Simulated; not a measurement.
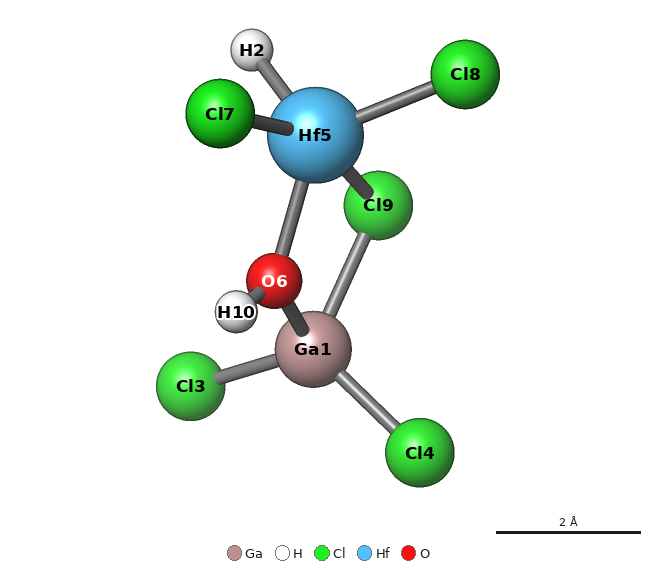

The species is neutral and a spin singlet. The computed structure is the end point of a PBE0-D4/def2-TZVP optimisation.

Give the bond lengths.

| bond | length (Å) |
| --- | --- |
| Ga1–Cl3 | 2.124 |
| Ga1–Cl4 | 2.125 |
| Ga1–O6 | 1.934 |
| Ga1–Cl9 | 2.280 |
| H2–Hf5 | 1.823 |
| Hf5–O6 | 2.111 |
| Hf5–Cl7 | 2.332 |
| Hf5–Cl8 | 2.324 |
| Hf5–Cl9 | 2.644 |
| O6–H10 | 0.962 |

Run time: the PBE0-D4/def2-TZVP run behind this (10 atoms in its input) took 55 s of wall time on one NVIDIA H100 GPU, with 4 threads of AMD EPYC 7R13. The host and GPU were shared, and the program was a development build.
